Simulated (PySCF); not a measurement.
Run report: CH4F2OSi, spin–spin coupling calculation

The run: spin–spin coupling calculation of CH4F2OSi. Method and program: LDA/cc-pVTZ indirect spin-spin coupling, non-relativistic, gas phase (PySCF 2.14.0).

The geometry comes from this level: GFN2-xTB.

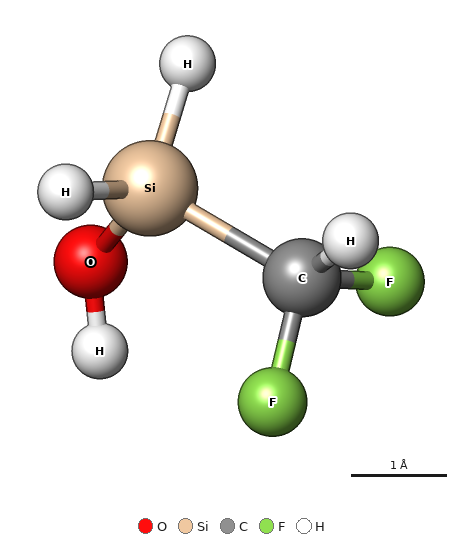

Fig. 1: The structure as given in the input (ball-and-stick view, seen at a tilt). Bond lengths as drawn: C–F 1.36 to 1.37 Å, C–H 1.10 Å, C–Si 1.94 Å, H–O 0.96 Å, H–Si 1.45 to 1.46 Å and O–Si 1.61 Å.

Input file:
```
{"job": {"kind": "j", "xc": "LDA", "basis": "cc-pVTZ"}, "charge": 0, "multiplicity": 1}
O     -1.361463     0.391562     1.164118
Si    -0.851734    -0.316944    -0.190057
C      1.064775    -0.050081    -0.339841
F      1.343036     1.290487    -0.294121
F      1.719872    -0.593666     0.726076
H     -0.940909     1.154714     1.556390
H     -1.412037     0.309695    -1.383291
H     -1.095845    -1.737920    -0.021283
H      1.547867    -0.441853    -1.243169
```

The first line tells a small driver script what to run in PySCF; the rest is the geometry in Å.

Command:
```bash
OMP_NUM_THREADS=1 python <driver script> task.json out
```

What the program printed:
```
coarse grid: 8448 points
cycle   1  E = -601.5911846298  dE =  5.498e-01  |g| = 1.025e+00  |ddm| = 5.738e+00
cycle   2  E = -600.7414315119  dE =  8.498e-01  |g| = 2.358e+00  |ddm| = 3.593e+00
cycle   3  E = -601.7513556290  dE = -1.010e+00  |g| = 1.922e-01  |ddm| = 2.721e+00
cycle   4  E = -601.7574544788  dE = -6.099e-03  |g| = 1.350e-01  |ddm| = 4.201e-01
cycle   5  E = -601.7599831050  dE = -2.529e-03  |g| = 3.479e-02  |ddm| = 1.695e-01
cycle   6  E = -601.7601811446  dE = -1.980e-04  |g| = 1.143e-02  |ddm| = 5.251e-02
cycle   7  E = -601.7602051479  dE = -2.400e-05  |g| = 2.837e-03  |ddm| = 1.749e-02
cycle   8  E = -601.7602067759  dE = -1.628e-06  |g| = 1.006e-03  |ddm| = 4.711e-03
final grid: 79040 points
cycle   9  E = -601.7544226354  dE = -6.844e-05  |g| = 9.596e-03  |ddm| = 6.405e-02
cycle  10  E = -601.7543864740  dE =  3.616e-05  |g| = 1.837e-02  |ddm| = 2.823e-02
cycle  11  E = -601.7544350767  dE = -4.860e-05  |g| = 9.560e-04  |ddm| = 1.916e-02
cycle  12  E = -601.7544352155  dE = -1.388e-07  |g| = 3.550e-04  |ddm| = 1.419e-03
cycle  13  E = -601.7544352344  dE = -1.890e-08  |g| = 7.709e-05  |ddm| = 4.217e-04
cycle  14  E = -601.7544352353  dE = -9.061e-10  |g| = 2.392e-05  |ddm| = 1.287e-04
```

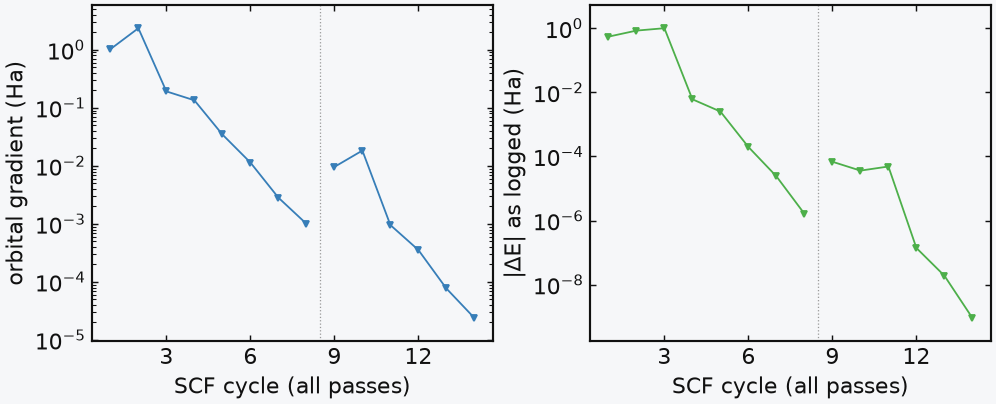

Fig. 2: Convergence of the self-consistent field: orbital gradient and size of the energy change against the SCF cycle. The dotted line marks the change from a coarse to the final integration grid. The first 8 cycles use a coarse grid, the final grid takes over at cycle 9, and the field converges after 14 cycles in all.

```
converged SCF energy = -601.7544352353

Indirect spin-spin couplings (Hz)
  i      j    bonds     total        FC       PSO       DSO        SD
  0 O    1 Si   1    -26.362   -20.013    -6.851     0.042     0.461
  0 O    2 C    2     -0.244    -0.005    -0.029     0.004    -0.214
  0 O    3 F    3      0.791     0.403     0.317     0.022     0.049
  0 O    4 F    3     -0.048     0.090    -0.138     0.026    -0.026
  0 O    5 H    1    -68.702   -54.750   -12.387    -0.454    -1.112
  0 O    6 H    2     -4.306    -4.505    -0.070     0.227     0.041
  0 O    7 H    2    -14.315   -14.430    -0.085     0.156     0.044
  0 O    8 H    3      0.176    -0.008    -0.084     0.283    -0.015
  1 Si   2 C    1    -37.512   -36.478     0.897    -0.158    -1.773
  1 Si   3 F    2    -20.679   -22.999     4.172     0.001    -1.853
  1 Si   4 F    2    -19.144   -19.283     2.675     0.009    -2.546
  1 Si   5 H    2     -2.846    -3.606     0.276     0.616    -0.132
  1 Si   6 H    1   -141.989  -142.851     1.322    -0.356    -0.104
  1 Si   7 H    1   -154.396  -155.190     1.275    -0.358    -0.123
  1 Si   8 H    2    -15.776   -15.836     0.073     0.065    -0.077
  2 C    3 F    1   -302.283  -313.708    -2.995     1.005    13.415
  2 C    4 F    1   -309.794  -317.044    -6.303     0.998    12.555
  2 C    5 H    3      1.206     1.308    -0.122     0.085    -0.064
  2 C    6 H    2     10.873    10.954    -0.180     0.065     0.034
  2 C    7 H    2      7.711     7.810    -0.146     0.008     0.039
  2 C    8 H    1    121.390   120.291    -0.701     1.411     0.390
  3 F    4 F    2    278.030   -37.466   209.070    -0.476   106.902
  3 F    5 H    4     -0.662     0.003    -1.712     1.099    -0.052
  3 F    6 H    3     -1.228    -1.508     0.667    -0.063    -0.325
  3 F    7 H    3     15.424    17.235    -0.085    -1.845     0.118
  3 F    8 H    2     29.194    31.383     1.724    -0.798    -3.115
  4 F    5 H    4     -0.620     0.024    -0.611     0.133    -0.166
  4 F    6 H    3     17.807    19.581    -0.116    -1.791     0.133
  4 F    7 H    3     -0.542    -0.710     0.468    -0.025    -0.275
  4 F    8 H    2     28.999    31.491     1.457    -0.834    -3.114
  5 H    6 H    3     -1.184    -0.495     1.452    -2.131    -0.011
  5 H    7 H    3      6.005     7.105     2.488    -3.578    -0.011
  5 H    8 H    4     -0.611    -0.167     1.376    -1.824     0.005
  6 H    7 H    2     12.643    14.301     0.797    -2.529     0.074
  6 H    8 H    3     -0.808    -0.813     0.103    -0.123     0.026
  7 H    8 H    3     -0.956    -0.786     0.293    -0.474     0.012
```

Summary:

| quantity | value |
| --- | --- |
| outcome | converged |
| total energy | −601.754435 hartree |
| HOMO | −6.88 eV |
| LUMO | −1.05 eV |
| dipole moment | 1.02 D |
| hardware | 1 CPU thread, shared host |
| wall time | 17 s |
| peak memory | 0.67 GiB |

Settings chosen away from the usual ones: LDA/cc-pVTZ.

Hardware: one thread of Arm Neoverse V1. The machine was shared with other jobs.
